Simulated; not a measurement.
Molecular dynamics of SiHICl (charge +1) (part 1 of 3)

SiHICl, charge +1, computed with RHF/def2-SVP.

It belongs to a series of runs on one base structure; here: dynamics from the start. Figures and captions count atoms from 1; the log counts them from 0 in places.

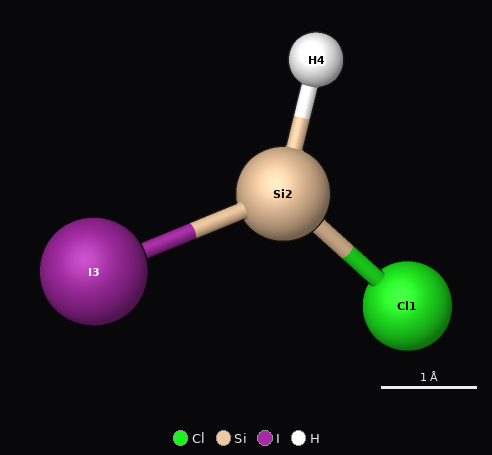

The starting structure (ball-and-stick view, seen at a tilt; atoms are numbered from 1 in the order of the input). Bond lengths as drawn: Cl–Si 1.97 Å, H–Si 1.46 Å and I–Si 2.32 Å.

## Input file
```yaml
crystal:
  periodic: [false, false, false]
  atoms:
    - { symbol: Cl, position_ang: [-1.846196, -0.569514, -0.29816] }
    - { symbol: Si, position_ang: [-0.029404, 0.157653, -0.056143] }
    - { symbol: I, position_ang: [1.703115, -1.138349, 0.787892] }
    - { symbol: H, position_ang: [0.172495, 1.5502, -0.433599] }
total_charge: 1
basis:
  gaussian: { orbitals: def2-SVP }
hamiltonian:
  xc: hf
md:
  timestep: 0.5
  n_steps: 250
  ensemble: nvt_nose_hoover
  temperature: 300.0
  initial_velocities: maxwell_boltzmann
  seed: 666394
  nose_hoover: { tau: 20.0, chain_length: 3 }
scf:
  lower_state_search: "off"
```

Run on 1 thread of Intel Xeon (Granite Rapids), 32 GiB of memory available, shared host.

Launched with:
```bash
dft run input.yaml --threads 1 --pin off --max-ram 2048MiB --backend cpu --events-out ev --progress --plain --runs-dir out
```

## Log
```
Engine: dft, x86_64-unknown-linux-gnu
Functional definition: HF
  exchange = exact_x
  correlation = 0
these checks for a lower state are left out or cut short: stability, starts, cluster_reference, orbital_swaps, neighbouring_geometries, increment
769 factors; integrals over basis functions are off by at most 6.0e-4 eV
mean field evaluation 1: about -28440.0176 eV, gradient 2.1e1 eV
mean field evaluation 2: about -28440.0497 eV, gradient 2.0e1 eV
mean field evaluation 4: about -28441.4706 eV, gradient 1.6e0 eV
mean field evaluation 8: about -28441.4875 eV, gradient 2.4e-4 eV
mean field -28441.48750461 eV, -1045.2053874616 hartree, gradient 9.6e-6 eV, S^2 0.000000; 0 other end points of the search recorded, 0 dependent functions left out
the calculation of the forces begins
reference -28441.48750461 eV, -1045.2053874616 hartree; 28, 28 occupied and 39, 39 virtual orbitals, 769 factors
md step     0: t =     0.00 fs  T =   300.0 K  F+E_penalty+E_count = -28441.48750461 eV  E_kin = 0.077556 eV  conserved = -28441.40994861 eV  (20 SCF iters)
these checks for a lower state are left out or cut short: stability, starts, cluster_reference, orbital_swaps, neighbouring_geometries, increment
769 factors; integrals over basis functions are off by at most 5.7e-4 eV
mean field evaluation 16: about -28441.4846 eV, gradient 5.6e-4 eV
mean field -28441.48459761 eV, -1045.2052806314 hartree, gradient 2.8e-6 eV, S^2 0.000000; 0 other end points of the search recorded, 0 dependent functions left out
the calculation of the forces begins
reference -28441.48459761 eV, -1045.2052806314 hartree; 28, 28 occupied and 39, 39 virtual orbitals, 769 factors
md step     1: t =     0.50 fs  T =   288.8 K  F+E_penalty+E_count = -28441.48459761 eV  E_kin = 0.074657 eV  conserved = -28441.40994084 eV  (27 SCF iters)
[... from here on the SCF iterations and repeated set-up lines of each step are left out, up to the last step ...]
md step     2: t =     1.00 fs  T =   255.8 K  F+E_penalty+E_count = -28441.47595699 eV  E_kin = 0.066119 eV  conserved = -28441.40984320 eV  (27 SCF iters)
md step     3: t =     1.50 fs  T =   207.3 K  F+E_penalty+E_count = -28441.46324590 eV  E_kin = 0.053598 eV  conserved = -28441.40966746 eV  (27 SCF iters)
md step     4: t =     2.00 fs  T =   154.4 K  F+E_penalty+E_count = -28441.44930978 eV  E_kin = 0.039904 eV  conserved = -28441.40945452 eV  (14 SCF iters)
md step     5: t =     2.50 fs  T =   109.7 K  F+E_penalty+E_count = -28441.43752439 eV  E_kin = 0.028349 eV  conserved = -28441.40926661 eV  (15 SCF iters)
md step     6: t =     3.00 fs  T =    84.4 K  F+E_penalty+E_count = -28441.43083708 eV  E_kin = 0.021812 eV  conserved = -28441.40916576 eV  (15 SCF iters)
md step     7: t =     3.50 fs  T =    84.5 K  F+E_penalty+E_count = -28441.43082661 eV  E_kin = 0.021845 eV  conserved = -28441.40918692 eV  (15 SCF iters)
md step     8: t =     4.00 fs  T =   108.9 K  F+E_penalty+E_count = -28441.43717226 eV  E_kin = 0.028152 eV  conserved = -28441.40932203 eV  (16 SCF iters)
md step     9: t =     4.50 fs  T =   149.7 K  F+E_penalty+E_count = -28441.44777001 eV  E_kin = 0.038704 eV  conserved = -28441.40952349 eV  (15 SCF iters)
md step    10: t =     5.00 fs  T =   195.0 K  F+E_penalty+E_count = -28441.45944377 eV  E_kin = 0.050412 eV  conserved = -28441.40972604 eV  (14 SCF iters)
md step    11: t =     5.50 fs  T =   232.4 K  F+E_penalty+E_count = -28441.46893582 eV  E_kin = 0.060077 eV  conserved = -28441.40987302 eV  (27 SCF iters)
md step    12: t =     6.00 fs  T =   252.4 K  F+E_penalty+E_count = -28441.47378802 eV  E_kin = 0.065251 eV  conserved = -28441.40993388 eV  (27 SCF iters)
md step    13: t =     6.50 fs  T =   250.5 K  F+E_penalty+E_count = -28441.47284628 eV  E_kin = 0.064749 eV  conserved = -28441.40990679 eV  (27 SCF iters)
md step    14: t =     7.00 fs  T =   227.2 K  F+E_penalty+E_count = -28441.46632893 eV  E_kin = 0.058737 eV  conserved = -28441.40981109 eV  (27 SCF iters)
md step    15: t =     7.50 fs  T =   187.5 K  F+E_penalty+E_count = -28441.45556145 eV  E_kin = 0.048480 eV  conserved = -28441.40967544 eV  (27 SCF iters)
md step    16: t =     8.00 fs  T =   139.0 K  F+E_penalty+E_count = -28441.44254707 eV  E_kin = 0.035929 eV  conserved = -28441.40952956 eV  (14 SCF iters)
md step    17: t =     8.50 fs  T =    90.0 K  F+E_penalty+E_count = -28441.42951387 eV  E_kin = 0.023274 eV  conserved = -28441.40939580 eV  (15 SCF iters)
md step    18: t =     9.00 fs  T =    48.6 K  F+E_penalty+E_count = -28441.41853790 eV  E_kin = 0.012566 eV  conserved = -28441.40929179 eV  (14 SCF iters)
md step    19: t =     9.50 fs  T =    21.1 K  F+E_penalty+E_count = -28441.41126020 eV  E_kin = 0.005445 eV  conserved = -28441.40922816 eV  (14 SCF iters)
md step    20: t =    10.00 fs  T =    11.4 K  F+E_penalty+E_count = -28441.40870551 eV  E_kin = 0.002956 eV  conserved = -28441.40921052 eV  (14 SCF iters)
md step    21: t =    10.50 fs  T =    21.1 K  F+E_penalty+E_count = -28441.41118093 eV  E_kin = 0.005457 eV  conserved = -28441.40924045 eV  (14 SCF iters)
md step    22: t =    11.00 fs  T =    48.6 K  F+E_penalty+E_count = -28441.41824067 eV  E_kin = 0.012572 eV  conserved = -28441.40931583 eV  (14 SCF iters)
md step    23: t =    11.50 fs  T =    89.8 K  F+E_penalty+E_count = -28441.42871300 eV  E_kin = 0.023210 eV  conserved = -28441.40943021 eV  (14 SCF iters)
md step    24: t =    12.00 fs  T =   137.9 K  F+E_penalty+E_count = -28441.44079901 eV  E_kin = 0.035648 eV  conserved = -28441.40957087 eV  (14 SCF iters)
md step    25: t =    12.50 fs  T =   184.5 K  F+E_penalty+E_count = -28441.45226847 eV  E_kin = 0.047704 eV  conserved = -28441.40971960 eV  (14 SCF iters)
md step    26: t =    13.00 fs  T =   220.6 K  F+E_penalty+E_count = -28441.46076694 eV  E_kin = 0.057036 eV  conserved = -28441.40984867 eV  (27 SCF iters)
md step    27: t =    13.50 fs  T =   238.2 K  F+E_penalty+E_count = -28441.46425121 eV  E_kin = 0.061570 eV  conserved = -28441.40992532 eV  (27 SCF iters)
md step    28: t =    14.00 fs  T =   232.2 K  F+E_penalty+E_count = -28441.46150596 eV  E_kin = 0.060020 eV  conserved = -28441.40991825 eV  (27 SCF iters)
md step    29: t =    14.50 fs  T =   202.6 K  F+E_penalty+E_count = -28441.45263311 eV  E_kin = 0.052389 eV  conserved = -28441.40980919 eV  (27 SCF iters)
md step    30: t =    15.00 fs  T =   155.7 K  F+E_penalty+E_count = -28441.43932956 eV  E_kin = 0.040255 eV  conserved = -28441.40960687 eV  (27 SCF iters)
md step    31: t =    15.50 fs  T =   103.1 K  F+E_penalty+E_count = -28441.42474438 eV  E_kin = 0.026650 eV  conserved = -28441.40935556 eV  (14 SCF iters)
md step    32: t =    16.00 fs  T =    59.6 K  F+E_penalty+E_count = -28441.41279586 eV  E_kin = 0.015412 eV  conserved = -28441.40912847 eV  (15 SCF iters)
md step    33: t =    16.50 fs  T =    39.1 K  F+E_penalty+E_count = -28441.40705135 eV  E_kin = 0.010103 eV  conserved = -28441.40900306 eV  (14 SCF iters)
md step    34: t =    17.00 fs  T =    49.8 K  F+E_penalty+E_count = -28441.40953721 eV  E_kin = 0.012862 eV  conserved = -28441.40902693 eV  (15 SCF iters)
md step    35: t =    17.50 fs  T =    91.4 K  F+E_penalty+E_count = -28441.41998061 eV  E_kin = 0.023638 eV  conserved = -28441.40919363 eV  (15 SCF iters)
md step    36: t =    18.00 fs  T =   155.4 K  F+E_penalty+E_count = -28441.43584595 eV  E_kin = 0.040166 eV  conserved = -28441.40944454 eV  (14 SCF iters)
md step    37: t =    18.50 fs  T =   227.0 K  F+E_penalty+E_count = -28441.45315997 eV  E_kin = 0.058694 eV  conserved = -28441.40969603 eV  (27 SCF iters)
md step    38: t =    19.00 fs  T =   290.7 K  F+E_penalty+E_count = -28441.46775268 eV  E_kin = 0.075144 eV  conserved = -28441.40987478 eV  (27 SCF iters)
md step    39: t =    19.50 fs  T =   333.5 K  F+E_penalty+E_count = -28441.47640388 eV  E_kin = 0.086222 eV  conserved = -28441.40994150 eV  (27 SCF iters)
md step    40: t =    20.00 fs  T =   348.7 K  F+E_penalty+E_count = -28441.47752386 eV  E_kin = 0.090143 eV  conserved = -28441.40989505 eV  (27 SCF iters)
md step    41: t =    20.50 fs  T =   335.8 K  F+E_penalty+E_count = -28441.47127055 eV  E_kin = 0.086807 eV  conserved = -28441.40976181 eV  (27 SCF iters)
md step    42: t =    21.00 fs  T =   300.0 K  F+E_penalty+E_count = -28441.45923022 eV  E_kin = 0.077558 eV  conserved = -28441.40957964 eV  (27 SCF iters)
md step    43: t =    21.50 fs  T =   250.2 K  F+E_penalty+E_count = -28441.44388216 eV  E_kin = 0.064690 eV  conserved = -28441.40938609 eV  (27 SCF iters)
md step    44: t =    22.00 fs  T =   196.9 K  F+E_penalty+E_count = -28441.42803591 eV  E_kin = 0.050912 eV  conserved = -28441.40920964 eV  (14 SCF iters)
md step    45: t =    22.50 fs  T =   150.4 K  F+E_penalty+E_count = -28441.41436145 eV  E_kin = 0.038881 eV  conserved = -28441.40907106 eV  (15 SCF iters)
md step    46: t =    23.00 fs  T =   119.3 K  F+E_penalty+E_count = -28441.40503959 eV  E_kin = 0.030849 eV  conserved = -28441.40898242 eV  (15 SCF iters)
md step    47: t =    23.50 fs  T =   110.0 K  F+E_penalty+E_count = -28441.40153200 eV  E_kin = 0.028425 eV  conserved = -28441.40895089 eV  (16 SCF iters)
md step    48: t =    24.00 fs  T =   125.4 K  F+E_penalty+E_count = -28441.40443537 eV  E_kin = 0.032413 eV  conserved = -28441.40897909 eV  (16 SCF iters)
md step    49: t =    24.50 fs  T =   165.2 K  F+E_penalty+E_count = -28441.41340101 eV  E_kin = 0.042700 eV  conserved = -28441.40906674 eV  (16 SCF iters)
md step    50: t =    25.00 fs  T =   225.1 K  F+E_penalty+E_count = -28441.42710812 eV  E_kin = 0.058196 eV  conserved = -28441.40920928 eV  (15 SCF iters)
md step    51: t =    25.50 fs  T =   297.2 K  F+E_penalty+E_count = -28441.44330928 eV  E_kin = 0.076824 eV  conserved = -28441.40939599 eV  (14 SCF iters)
md step    52: t =    26.00 fs  T =   370.0 K  F+E_penalty+E_count = -28441.45898723 eV  E_kin = 0.095641 eV  conserved = -28441.40960541 eV  (28 SCF iters)
md step    53: t =    26.50 fs  T =   429.9 K  F+E_penalty+E_count = -28441.47068858 eV  E_kin = 0.111132 eV  conserved = -28441.40980438 eV  (28 SCF iters)
md step    54: t =    27.00 fs  T =   463.3 K  F+E_penalty+E_count = -28441.47508082 eV  E_kin = 0.119778 eV  conserved = -28441.40994333 eV  (28 SCF iters)
md step    55: t =    27.50 fs  T =   459.8 K  F+E_penalty+E_count = -28441.46975124 eV  E_kin = 0.118879 eV  conserved = -28441.40996582 eV  (28 SCF iters)
md step    56: t =    28.00 fs  T =   415.9 K  F+E_penalty+E_count = -28441.45412311 eV  E_kin = 0.107529 eV  conserved = -28441.40982524 eV  (28 SCF iters)
md step    57: t =    28.50 fs  T =   338.2 K  F+E_penalty+E_count = -28441.43020238 eV  E_kin = 0.087420 eV  conserved = -28441.40951358 eV  (28 SCF iters)
md step    58: t =    29.00 fs  T =   243.8 K  F+E_penalty+E_count = -28441.40271246 eV  E_kin = 0.063028 eV  conserved = -28441.40908779 eV  (28 SCF iters)
md step    59: t =    29.50 fs  T =   157.8 K  F+E_penalty+E_count = -28441.37822140 eV  E_kin = 0.040793 eV  conserved = -28441.40867187 eV  (15 SCF iters)
md step    60: t =    30.00 fs  T =   105.5 K  F+E_penalty+E_count = -28441.36324081 eV  E_kin = 0.027281 eV  conserved = -28441.40841700 eV  (15 SCF iters)
md step    61: t =    30.50 fs  T =   104.1 K  F+E_penalty+E_count = -28441.36189662 eV  E_kin = 0.026900 eV  conserved = -28441.40842855 eV  (16 SCF iters)
md step    62: t =    31.00 fs  T =   155.4 K  F+E_penalty+E_count = -28441.37424028 eV  E_kin = 0.040181 eV  conserved = -28441.40870591 eV  (15 SCF iters)
md step    63: t =    31.50 fs  T =   245.6 K  F+E_penalty+E_count = -28441.39610949 eV  E_kin = 0.063497 eV  conserved = -28441.40913807 eV  (28 SCF iters)
md step    64: t =    32.00 fs  T =   349.6 K  F+E_penalty+E_count = -28441.42065153 eV  E_kin = 0.090372 eV  conserved = -28441.40956377 eV  (28 SCF iters)
md step    65: t =    32.50 fs  T =   439.9 K  F+E_penalty+E_count = -28441.44071642 eV  E_kin = 0.113726 eV  conserved = -28441.40984793 eV  (28 SCF iters)
md step    66: t =    33.00 fs  T =   495.2 K  F+E_penalty+E_count = -28441.45100064 eV  E_kin = 0.128010 eV  conserved = -28441.40992942 eV  (28 SCF iters)
md step    67: t =    33.50 fs  T =   504.7 K  F+E_penalty+E_count = -28441.44917742 eV  E_kin = 0.130464 eV  conserved = -28441.40982171 eV  (28 SCF iters)
md step    68: t =    34.00 fs  T =   469.2 K  F+E_penalty+E_count = -28441.43590496 eV  E_kin = 0.121296 eV  conserved = -28441.40958305 eV  (28 SCF iters)
md step    69: t =    34.50 fs  T =   398.6 K  F+E_penalty+E_count = -28441.41408063 eV  E_kin = 0.103054 eV  conserved = -28441.40928411 eV  (28 SCF iters)
md step    70: t =    35.00 fs  T =   308.2 K  F+E_penalty+E_count = -28441.38782136 eV  E_kin = 0.079663 eV  conserved = -28441.40898266 eV  (28 SCF iters)
md step    71: t =    35.50 fs  T =   214.6 K  F+E_penalty+E_count = -28441.36153659 eV  E_kin = 0.055485 eV  conserved = -28441.40871974 eV  (28 SCF iters)
md step    72: t =    36.00 fs  T =   133.8 K  F+E_penalty+E_count = -28441.33923840 eV  E_kin = 0.034595 eV  conserved = -28441.40851933 eV  (15 SCF iters)
md step    73: t =    36.50 fs  T =    78.6 K  F+E_penalty+E_count = -28441.32410548 eV  E_kin = 0.020320 eV  conserved = -28441.40839252 eV  (15 SCF iters)
md step    74: t =    37.00 fs  T =    57.9 K  F+E_penalty+E_count = -28441.31823893 eV  E_kin = 0.014972 eV  conserved = -28441.40834422 eV  (14 SCF iters)
md step    75: t =    37.50 fs  T =    76.2 K  F+E_penalty+E_count = -28441.32253068 eV  E_kin = 0.019694 eV  conserved = -28441.40837628 eV  (14 SCF iters)
md step    76: t =    38.00 fs  T =   132.9 K  F+E_penalty+E_count = -28441.33659089 eV  E_kin = 0.034359 eV  conserved = -28441.40848915 eV  (15 SCF iters)
md step    77: t =    38.50 fs  T =   222.4 K  F+E_penalty+E_count = -28441.35871056 eV  E_kin = 0.057492 eV  conserved = -28441.40868089 eV  (15 SCF iters)
md step    78: t =    39.00 fs  T =   333.6 K  F+E_penalty+E_count = -28441.38587717 eV  E_kin = 0.086230 eV  conserved = -28441.40894423 eV  (28 SCF iters)
md step    79: t =    39.50 fs  T =   450.3 K  F+E_penalty+E_count = -28441.41390129 eV  E_kin = 0.116410 eV  conserved = -28441.40925901 eV  (28 SCF iters)
md step    80: t =    40.00 fs  T =   552.7 K  F+E_penalty+E_count = -28441.43776035 eV  E_kin = 0.142897 eV  conserved = -28441.40958516 eV  (28 SCF iters)
md step    81: t =    40.50 fs  T =   620.1 K  F+E_penalty+E_count = -28441.45228014 eV  E_kin = 0.160301 eV  conserved = -28441.40985805 eV  (28 SCF iters)
md step    82: t =    41.00 fs  T =   634.9 K  F+E_penalty+E_count = -28441.45322563 eV  E_kin = 0.164145 eV  conserved = -28441.40998820 eV  (27 SCF iters)
md step    83: t =    41.50 fs  T =   589.4 K  F+E_penalty+E_count = -28441.43872688 eV  E_kin = 0.152365 eV  conserved = -28441.40988571 eV  (27 SCF iters)
md step    84: t =    42.00 fs  T =   490.1 K  F+E_penalty+E_count = -28441.41064910 eV  E_kin = 0.126713 eV  conserved = -28441.40950594 eV  (27 SCF iters)
md step    85: t =    42.50 fs  T =   361.0 K  F+E_penalty+E_count = -28441.37519125 eV  E_kin = 0.093314 eV  conserved = -28441.40890398 eV  (27 SCF iters)
md step    86: t =    43.00 fs  T =   238.5 K  F+E_penalty+E_count = -28441.34192224 eV  E_kin = 0.061649 eV  conserved = -28441.40825804 eV  (27 SCF iters)
md step    87: t =    43.50 fs  T =   161.6 K  F+E_penalty+E_count = -28441.32098685 eV  E_kin = 0.041776 eV  conserved = -28441.40781570 eV  (14 SCF iters)
md step    88: t =    44.00 fs  T =   157.3 K  F+E_penalty+E_count = -28441.31932906 eV  E_kin = 0.040656 eV  conserved = -28441.40777053 eV  (16 SCF iters)
md step    89: t =    44.50 fs  T =   229.4 K  F+E_penalty+E_count = -28441.33775729 eV  E_kin = 0.059306 eV  conserved = -28441.40814401 eV  (15 SCF iters)
md step    90: t =    45.00 fs  T =   357.2 K  F+E_penalty+E_count = -28441.37054733 eV  E_kin = 0.092348 eV  conserved = -28441.40877019 eV  (27 SCF iters)
md step    91: t =    45.50 fs  T =   503.7 K  F+E_penalty+E_count = -28441.40783503 eV  E_kin = 0.130207 eV  conserved = -28441.40939716 eV  (27 SCF iters)
md step    92: t =    46.00 fs  T =   629.5 K  F+E_penalty+E_count = -28441.43939506 eV  E_kin = 0.162727 eV  conserved = -28441.40982004 eV  (27 SCF iters)
md step    93: t =    46.50 fs  T =   705.5 K  F+E_penalty+E_count = -28441.45786366 eV  E_kin = 0.182388 eV  conserved = -28441.40995596 eV  (27 SCF iters)
md step    94: t =    47.00 fs  T =   719.2 K  F+E_penalty+E_count = -28441.46022056 eV  E_kin = 0.185921 eV  conserved = -28441.40983543 eV  (27 SCF iters)
md step    95: t =    47.50 fs  T =   673.9 K  F+E_penalty+E_count = -28441.44753359 eV  E_kin = 0.174208 eV  conserved = -28441.40954791 eV  (27 SCF iters)
md step    96: t =    48.00 fs  T =   584.4 K  F+E_penalty+E_count = -28441.42369641 eV  E_kin = 0.151077 eV  conserved = -28441.40919070 eV  (27 SCF iters)
md step    97: t =    48.50 fs  T =   471.2 K  F+E_penalty+E_count = -28441.39394452 eV  E_kin = 0.121802 eV  conserved = -28441.40883731 eV  (27 SCF iters)
md step    98: t =    49.00 fs  T =   355.2 K  F+E_penalty+E_count = -28441.36364409 eV  E_kin = 0.091822 eV  conserved = -28441.40853449 eV  (27 SCF iters)
md step    99: t =    49.50 fs  T =   254.9 K  F+E_penalty+E_count = -28441.33749367 eV  E_kin = 0.065892 eV  conserved = -28441.40830607 eV  (14 SCF iters)
md step   100: t =    50.00 fs  T =   184.3 K  F+E_penalty+E_count = -28441.31909265 eV  E_kin = 0.047641 eV  conserved = -28441.40816053 eV  (15 SCF iters)
md step   101: t =    50.50 fs  T =   152.3 K  F+E_penalty+E_count = -28441.31075437 eV  E_kin = 0.039385 eV  conserved = -28441.40810032 eV  (16 SCF iters)
md step   102: t =    51.00 fs  T =   162.8 K  F+E_penalty+E_count = -28441.31344228 eV  E_kin = 0.042093 eV  conserved = -28441.40812562 eV  (16 SCF iters)
md step   103: t =    51.50 fs  T =   214.2 K  F+E_penalty+E_count = -28441.32675611 eV  E_kin = 0.055374 eV  conserved = -28441.40823636 eV  (15 SCF iters)
md step   104: t =    52.00 fs  T =   299.7 K  F+E_penalty+E_count = -28441.34893553 eV  E_kin = 0.077481 eV  conserved = -28441.40843136 eV  (14 SCF iters)
md step   105: t =    52.50 fs  T =   407.4 K  F+E_penalty+E_count = -28441.37689612 eV  E_kin = 0.105329 eV  conserved = -28441.40870468 eV  (27 SCF iters)
```

The run behind this (4 atoms in its input) took 2.9 min on one thread of Intel Xeon 6975P-C (Granite Rapids). The machine was shared with other jobs. The program was a development build.
